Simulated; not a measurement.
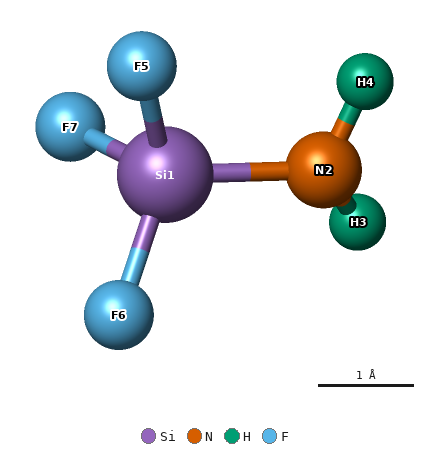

*The structure as given in the input (ball-and-stick view, seen at a tilt; atoms are numbered from 1 in the order of the input).*

Molecular dynamics of SiNH2F3 (part 1 of 3)

SiNH2F3, computed with RKS PBE0-D4/def2-SVP.

It belongs to a series of runs on one base structure; here: dynamics from the last frame of an earlier run. Figures and captions count atoms from 1; the log counts them from 0 in places.

### Input
```yaml
crystal:
  periodic: [false, false, false]
  atoms:
    - { symbol: Si, position_ang: [-0.020451, 0.037389, 0.077921] }
    - { symbol: "N", position_ang: [0.090674, 0.077149, 1.771457] }
    - { symbol: H, position_ang: [-0.744863, 0.081945, 2.305436] }
    - { symbol: H, position_ang: [0.877189, -0.468722, 2.166072] }
    - { symbol: F, position_ang: [1.501035, -0.155221, -0.440666] }
    - { symbol: F, position_ang: [-0.810394, 1.306286, -0.494311] }
    - { symbol: F, position_ang: [-0.733344, -1.252873, -0.589844] }
basis:
  gaussian: { orbitals: def2-SVP }
hamiltonian:
  xc: pbe0
  dispersion: d4
md:
  timestep: 0.5
  n_steps: 166
  ensemble: nvt_langevin
  temperature: 300.0
  initial_velocities: maxwell_boltzmann
  seed: 406779
  friction: 0.001
```

Run as:
```bash
dft run input.yaml --threads 2 --pin off --max-ram 3072MiB --backend cpu --events-out ev --progress --plain --runs-dir out
```

### Output
```
Engine: dft, aarch64-unknown-linux-gnu
Functional definition: PBE0
  parameter a = 0.25
  parameter kappa = 0.804
  parameter beta = 0.06672455060314922
  exchange = (1 - a)*pbe_x(kappa = kappa, mu = beta*pi^2/3) + a*exact_x
  correlation = pbe_c(beta = beta)
845 factors; integrals over basis functions are off by at most 3.7e-4 eV
mean field evaluation 1: about -17527.0282 eV, gradient 6.3e1 eV
mean field evaluation 2: about -17522.4629 eV, gradient 8.0e1 eV
mean field evaluation 4: about -17533.8400 eV, gradient 9.7e-1 eV
mean field evaluation 8: about -17533.8512 eV, gradient 2.8e-2 eV
mean field -17533.85120616 eV, -644.3571469552 hartree, gradient 7.2e-5 eV, S^2 0.000000; 0 other end points of the search recorded, 0 dependent functions left out
the calculation of the forces begins
reference -17533.85122528 eV, -644.3571476579 hartree; 25, 25 occupied and 59, 59 virtual orbitals, 845 factors
md step     0: t =     0.00 fs  T =   257.1 K  F+E_penalty+E_count = -17533.95689941 eV  E_kin = 0.232668 eV  (24 SCF iters)
these checks for a lower state are left out or cut short: starts, cluster_reference, orbital_swaps, neighbouring_geometries, increment
845 factors; integrals over basis functions are off by at most 3.7e-4 eV
mean field evaluation 16: about -17533.8223 eV, gradient 9.1e-4 eV
mean field -17533.83187321 eV, -644.3564364824 hartree, gradient 7.8e-6 eV, S^2 0.000000; 0 other end points of the search recorded, 0 dependent functions left out
the calculation of the forces begins
reference -17533.83189232 eV, -644.3564371846 hartree; 25, 25 occupied and 59, 59 virtual orbitals, 845 factors
md step     1: t =     0.50 fs  T =   235.5 K  F+E_penalty+E_count = -17533.93759565 eV  E_kin = 0.213115 eV  (29 SCF iters)
[... from here on the SCF iterations and repeated set-up lines of each step are left out, up to the last step ...]
md step     2: t =     1.00 fs  T =   224.0 K  F+E_penalty+E_count = -17533.92374110 eV  E_kin = 0.202667 eV  (22 SCF iters)
md step     3: t =     1.50 fs  T =   220.9 K  F+E_penalty+E_count = -17533.92209079 eV  E_kin = 0.199916 eV  (21 SCF iters)
md step     4: t =     2.00 fs  T =   234.4 K  F+E_penalty+E_count = -17533.93378815 eV  E_kin = 0.212114 eV  (22 SCF iters)
md step     5: t =     2.50 fs  T =   253.5 K  F+E_penalty+E_count = -17533.95217013 eV  E_kin = 0.229403 eV  (28 SCF iters)
md step     6: t =     3.00 fs  T =   269.5 K  F+E_penalty+E_count = -17533.96617547 eV  E_kin = 0.243845 eV  (28 SCF iters)
md step     7: t =     3.50 fs  T =   271.5 K  F+E_penalty+E_count = -17533.96771768 eV  E_kin = 0.245693 eV  (27 SCF iters)
md step     8: t =     4.00 fs  T =   260.6 K  F+E_penalty+E_count = -17533.95617264 eV  E_kin = 0.235797 eV  (27 SCF iters)
md step     9: t =     4.50 fs  T =   235.9 K  F+E_penalty+E_count = -17533.93767980 eV  E_kin = 0.213484 eV  (28 SCF iters)
md step    10: t =     5.00 fs  T =   214.7 K  F+E_penalty+E_count = -17533.92094394 eV  E_kin = 0.194260 eV  (23 SCF iters)
md step    11: t =     5.50 fs  T =   207.2 K  F+E_penalty+E_count = -17533.91301505 eV  E_kin = 0.187483 eV  (22 SCF iters)
md step    12: t =     6.00 fs  T =   217.9 K  F+E_penalty+E_count = -17533.91704225 eV  E_kin = 0.197174 eV  (22 SCF iters)
md step    13: t =     6.50 fs  T =   232.6 K  F+E_penalty+E_count = -17533.93061763 eV  E_kin = 0.210445 eV  (22 SCF iters)
md step    14: t =     7.00 fs  T =   247.8 K  F+E_penalty+E_count = -17533.94797274 eV  E_kin = 0.224226 eV  (28 SCF iters)
md step    15: t =     7.50 fs  T =   260.6 K  F+E_penalty+E_count = -17533.96268754 eV  E_kin = 0.235760 eV  (28 SCF iters)
md step    16: t =     8.00 fs  T =   268.7 K  F+E_penalty+E_count = -17533.96914413 eV  E_kin = 0.243147 eV  (28 SCF iters)
md step    17: t =     8.50 fs  T =   262.3 K  F+E_penalty+E_count = -17533.96500292 eV  E_kin = 0.237350 eV  (29 SCF iters)
md step    18: t =     9.00 fs  T =   252.4 K  F+E_penalty+E_count = -17533.95294985 eV  E_kin = 0.228421 eV  (25 SCF iters)
md step    19: t =     9.50 fs  T =   237.0 K  F+E_penalty+E_count = -17533.93986410 eV  E_kin = 0.214453 eV  (28 SCF iters)
md step    20: t =    10.00 fs  T =   229.0 K  F+E_penalty+E_count = -17533.93439055 eV  E_kin = 0.207205 eV  (22 SCF iters)
md step    21: t =    10.50 fs  T =   241.6 K  F+E_penalty+E_count = -17533.94351241 eV  E_kin = 0.218604 eV  (22 SCF iters)
md step    22: t =    11.00 fs  T =   266.8 K  F+E_penalty+E_count = -17533.96535631 eV  E_kin = 0.241436 eV  (28 SCF iters)
md step    23: t =    11.50 fs  T =   289.0 K  F+E_penalty+E_count = -17533.99022011 eV  E_kin = 0.261483 eV  (28 SCF iters)
md step    24: t =    12.00 fs  T =   303.8 K  F+E_penalty+E_count = -17534.00833399 eV  E_kin = 0.274919 eV  (28 SCF iters)
md step    25: t =    12.50 fs  T =   308.9 K  F+E_penalty+E_count = -17534.01412541 eV  E_kin = 0.279524 eV  (27 SCF iters)
md step    26: t =    13.00 fs  T =   306.2 K  F+E_penalty+E_count = -17534.00815358 eV  E_kin = 0.277093 eV  (29 SCF iters)
md step    27: t =    13.50 fs  T =   295.6 K  F+E_penalty+E_count = -17533.99580957 eV  E_kin = 0.267443 eV  (28 SCF iters)
md step    28: t =    14.00 fs  T =   286.1 K  F+E_penalty+E_count = -17533.98467023 eV  E_kin = 0.258865 eV  (28 SCF iters)
md step    29: t =    14.50 fs  T =   290.8 K  F+E_penalty+E_count = -17533.98144976 eV  E_kin = 0.263080 eV  (28 SCF iters)
md step    30: t =    15.00 fs  T =   300.9 K  F+E_penalty+E_count = -17533.98844161 eV  E_kin = 0.272247 eV  (28 SCF iters)
md step    31: t =    15.50 fs  T =   318.1 K  F+E_penalty+E_count = -17534.00309481 eV  E_kin = 0.287838 eV  (28 SCF iters)
md step    32: t =    16.00 fs  T =   339.7 K  F+E_penalty+E_count = -17534.01868230 eV  E_kin = 0.307401 eV  (29 SCF iters)
md step    33: t =    16.50 fs  T =   347.5 K  F+E_penalty+E_count = -17534.02765066 eV  E_kin = 0.314404 eV  (29 SCF iters)
md step    34: t =    17.00 fs  T =   347.1 K  F+E_penalty+E_count = -17534.02545723 eV  E_kin = 0.314050 eV  (28 SCF iters)
md step    35: t =    17.50 fs  T =   331.2 K  F+E_penalty+E_count = -17534.01150612 eV  E_kin = 0.299683 eV  (28 SCF iters)
md step    36: t =    18.00 fs  T =   305.9 K  F+E_penalty+E_count = -17533.99016076 eV  E_kin = 0.276814 eV  (28 SCF iters)
md step    37: t =    18.50 fs  T =   283.8 K  F+E_penalty+E_count = -17533.96935445 eV  E_kin = 0.256790 eV  (25 SCF iters)
md step    38: t =    19.00 fs  T =   270.5 K  F+E_penalty+E_count = -17533.95773676 eV  E_kin = 0.244733 eV  (22 SCF iters)
md step    39: t =    19.50 fs  T =   270.0 K  F+E_penalty+E_count = -17533.96045747 eV  E_kin = 0.244296 eV  (22 SCF iters)
md step    40: t =    20.00 fs  T =   285.6 K  F+E_penalty+E_count = -17533.97407678 eV  E_kin = 0.258390 eV  (28 SCF iters)
md step    41: t =    20.50 fs  T =   297.0 K  F+E_penalty+E_count = -17533.98881578 eV  E_kin = 0.268745 eV  (27 SCF iters)
md step    42: t =    21.00 fs  T =   304.3 K  F+E_penalty+E_count = -17533.99454661 eV  E_kin = 0.275297 eV  (27 SCF iters)
md step    43: t =    21.50 fs  T =   299.7 K  F+E_penalty+E_count = -17533.98623839 eV  E_kin = 0.271131 eV  (27 SCF iters)
md step    44: t =    22.00 fs  T =   279.6 K  F+E_penalty+E_count = -17533.96655420 eV  E_kin = 0.252952 eV  (27 SCF iters)
md step    45: t =    22.50 fs  T =   254.4 K  F+E_penalty+E_count = -17533.94434382 eV  E_kin = 0.230227 eV  (28 SCF iters)
md step    46: t =    23.00 fs  T =   235.7 K  F+E_penalty+E_count = -17533.92944875 eV  E_kin = 0.213281 eV  (23 SCF iters)
md step    47: t =    23.50 fs  T =   234.2 K  F+E_penalty+E_count = -17533.92756476 eV  E_kin = 0.211946 eV  (23 SCF iters)
md step    48: t =    24.00 fs  T =   250.9 K  F+E_penalty+E_count = -17533.93843381 eV  E_kin = 0.227022 eV  (22 SCF iters)
md step    49: t =    24.50 fs  T =   270.0 K  F+E_penalty+E_count = -17533.95694890 eV  E_kin = 0.244264 eV  (28 SCF iters)
md step    50: t =    25.00 fs  T =   295.0 K  F+E_penalty+E_count = -17533.97505327 eV  E_kin = 0.266966 eV  (27 SCF iters)
md step    51: t =    25.50 fs  T =   305.3 K  F+E_penalty+E_count = -17533.98494257 eV  E_kin = 0.276253 eV  (27 SCF iters)
md step    52: t =    26.00 fs  T =   300.0 K  F+E_penalty+E_count = -17533.98282080 eV  E_kin = 0.271489 eV  (28 SCF iters)
md step    53: t =    26.50 fs  T =   283.2 K  F+E_penalty+E_count = -17533.97056062 eV  E_kin = 0.256264 eV  (28 SCF iters)
md step    54: t =    27.00 fs  T =   267.3 K  F+E_penalty+E_count = -17533.95483865 eV  E_kin = 0.241872 eV  (29 SCF iters)
md step    55: t =    27.50 fs  T =   257.7 K  F+E_penalty+E_count = -17533.94419969 eV  E_kin = 0.233155 eV  (28 SCF iters)
md step    56: t =    28.00 fs  T =   266.7 K  F+E_penalty+E_count = -17533.94580714 eV  E_kin = 0.241271 eV  (22 SCF iters)
md step    57: t =    28.50 fs  T =   278.3 K  F+E_penalty+E_count = -17533.96093317 eV  E_kin = 0.251796 eV  (25 SCF iters)
md step    58: t =    29.00 fs  T =   296.0 K  F+E_penalty+E_count = -17533.98329457 eV  E_kin = 0.267831 eV  (28 SCF iters)
md step    59: t =    29.50 fs  T =   310.4 K  F+E_penalty+E_count = -17534.00212224 eV  E_kin = 0.280837 eV  (27 SCF iters)
md step    60: t =    30.00 fs  T =   316.6 K  F+E_penalty+E_count = -17534.00826307 eV  E_kin = 0.286469 eV  (27 SCF iters)
md step    61: t =    30.50 fs  T =   310.0 K  F+E_penalty+E_count = -17533.99928052 eV  E_kin = 0.280523 eV  (27 SCF iters)
md step    62: t =    31.00 fs  T =   288.2 K  F+E_penalty+E_count = -17533.97957970 eV  E_kin = 0.260784 eV  (28 SCF iters)
md step    63: t =    31.50 fs  T =   266.9 K  F+E_penalty+E_count = -17533.95823897 eV  E_kin = 0.241459 eV  (29 SCF iters)
md step    64: t =    32.00 fs  T =   251.0 K  F+E_penalty+E_count = -17533.94478218 eV  E_kin = 0.227147 eV  (28 SCF iters)
md step    65: t =    32.50 fs  T =   251.5 K  F+E_penalty+E_count = -17533.94385060 eV  E_kin = 0.227596 eV  (22 SCF iters)
md step    66: t =    33.00 fs  T =   262.0 K  F+E_penalty+E_count = -17533.95355394 eV  E_kin = 0.237032 eV  (28 SCF iters)
md step    67: t =    33.50 fs  T =   281.9 K  F+E_penalty+E_count = -17533.96792525 eV  E_kin = 0.255052 eV  (28 SCF iters)
md step    68: t =    34.00 fs  T =   293.7 K  F+E_penalty+E_count = -17533.97863808 eV  E_kin = 0.265783 eV  (28 SCF iters)
md step    69: t =    34.50 fs  T =   297.3 K  F+E_penalty+E_count = -17533.97908828 eV  E_kin = 0.269028 eV  (28 SCF iters)
md step    70: t =    35.00 fs  T =   281.3 K  F+E_penalty+E_count = -17533.96743259 eV  E_kin = 0.254543 eV  (29 SCF iters)
md step    71: t =    35.50 fs  T =   265.6 K  F+E_penalty+E_count = -17533.94635076 eV  E_kin = 0.240281 eV  (28 SCF iters)
md step    72: t =    36.00 fs  T =   244.8 K  F+E_penalty+E_count = -17533.92179364 eV  E_kin = 0.221471 eV  (28 SCF iters)
md step    73: t =    36.50 fs  T =   226.8 K  F+E_penalty+E_count = -17533.90269690 eV  E_kin = 0.205170 eV  (28 SCF iters)
md step    74: t =    37.00 fs  T =   223.9 K  F+E_penalty+E_count = -17533.89682418 eV  E_kin = 0.202605 eV  (22 SCF iters)
md step    75: t =    37.50 fs  T =   239.4 K  F+E_penalty+E_count = -17533.90589349 eV  E_kin = 0.216649 eV  (23 SCF iters)
md step    76: t =    38.00 fs  T =   258.8 K  F+E_penalty+E_count = -17533.92268885 eV  E_kin = 0.234182 eV  (25 SCF iters)
md step    77: t =    38.50 fs  T =   269.5 K  F+E_penalty+E_count = -17533.93586709 eV  E_kin = 0.243808 eV  (28 SCF iters)
md step    78: t =    39.00 fs  T =   274.9 K  F+E_penalty+E_count = -17533.93664542 eV  E_kin = 0.248775 eV  (27 SCF iters)
md step    79: t =    39.50 fs  T =   260.7 K  F+E_penalty+E_count = -17533.92201259 eV  E_kin = 0.235917 eV  (27 SCF iters)
md step    80: t =    40.00 fs  T =   235.9 K  F+E_penalty+E_count = -17533.89841792 eV  E_kin = 0.213445 eV  (29 SCF iters)
md step    81: t =    40.50 fs  T =   214.7 K  F+E_penalty+E_count = -17533.87778623 eV  E_kin = 0.194220 eV  (28 SCF iters)
md step    82: t =    41.00 fs  T =   200.9 K  F+E_penalty+E_count = -17533.86952898 eV  E_kin = 0.181804 eV  (22 SCF iters)
md step    83: t =    41.50 fs  T =   202.4 K  F+E_penalty+E_count = -17533.87581977 eV  E_kin = 0.183102 eV  (22 SCF iters)
md step    84: t =    42.00 fs  T =   217.1 K  F+E_penalty+E_count = -17533.89220911 eV  E_kin = 0.196447 eV  (28 SCF iters)
md step    85: t =    42.50 fs  T =   229.4 K  F+E_penalty+E_count = -17533.91053929 eV  E_kin = 0.207569 eV  (29 SCF iters)
md step    86: t =    43.00 fs  T =   236.4 K  F+E_penalty+E_count = -17533.92411714 eV  E_kin = 0.213877 eV  (29 SCF iters)
md step    87: t =    43.50 fs  T =   242.5 K  F+E_penalty+E_count = -17533.92861541 eV  E_kin = 0.219454 eV  (28 SCF iters)
md step    88: t =    44.00 fs  T =   230.6 K  F+E_penalty+E_count = -17533.92329160 eV  E_kin = 0.208610 eV  (28 SCF iters)
md step    89: t =    44.50 fs  T =   225.3 K  F+E_penalty+E_count = -17533.91117313 eV  E_kin = 0.203873 eV  (29 SCF iters)
md step    90: t =    45.00 fs  T =   219.2 K  F+E_penalty+E_count = -17533.89860412 eV  E_kin = 0.198340 eV  (28 SCF iters)
md step    91: t =    45.50 fs  T =   216.2 K  F+E_penalty+E_count = -17533.89292397 eV  E_kin = 0.195630 eV  (22 SCF iters)
md step    92: t =    46.00 fs  T =   227.5 K  F+E_penalty+E_count = -17533.89918672 eV  E_kin = 0.205818 eV  (23 SCF iters)
md step    93: t =    46.50 fs  T =   251.0 K  F+E_penalty+E_count = -17533.91704148 eV  E_kin = 0.227138 eV  (28 SCF iters)
md step    94: t =    47.00 fs  T =   265.7 K  F+E_penalty+E_count = -17533.93851309 eV  E_kin = 0.240411 eV  (28 SCF iters)
md step    95: t =    47.50 fs  T =   277.3 K  F+E_penalty+E_count = -17533.95316120 eV  E_kin = 0.250906 eV  (26 SCF iters)
md step    96: t =    48.00 fs  T =   282.5 K  F+E_penalty+E_count = -17533.95409863 eV  E_kin = 0.255654 eV  (28 SCF iters)
md step    97: t =    48.50 fs  T =   272.0 K  F+E_penalty+E_count = -17533.94079532 eV  E_kin = 0.246133 eV  (29 SCF iters)
md step    98: t =    49.00 fs  T =   245.3 K  F+E_penalty+E_count = -17533.92033286 eV  E_kin = 0.221917 eV  (28 SCF iters)
md step    99: t =    49.50 fs  T =   226.8 K  F+E_penalty+E_count = -17533.90348596 eV  E_kin = 0.205235 eV  (28 SCF iters)
md step   100: t =    50.00 fs  T =   221.5 K  F+E_penalty+E_count = -17533.89690136 eV  E_kin = 0.200410 eV  (22 SCF iters)
md step   101: t =    50.50 fs  T =   225.6 K  F+E_penalty+E_count = -17533.90115112 eV  E_kin = 0.204122 eV  (23 SCF iters)
md step   102: t =    51.00 fs  T =   236.4 K  F+E_penalty+E_count = -17533.91301869 eV  E_kin = 0.213925 eV  (28 SCF iters)
md step   103: t =    51.50 fs  T =   254.8 K  F+E_penalty+E_count = -17533.92626373 eV  E_kin = 0.230592 eV  (28 SCF iters)
md step   104: t =    52.00 fs  T =   264.3 K  F+E_penalty+E_count = -17533.93430049 eV  E_kin = 0.239167 eV  (28 SCF iters)
md step   105: t =    52.50 fs  T =   264.0 K  F+E_penalty+E_count = -17533.93300152 eV  E_kin = 0.238855 eV  (29 SCF iters)
```

Time and hardware: the PBE0-D4/def2-SVP dynamics run behind this (7 atoms in its input) took 3.8 min of wall time on 2 threads of Arm Neoverse V2, with a peak memory of 0.16 GiB. The host was shared with other jobs. The program was a development build.
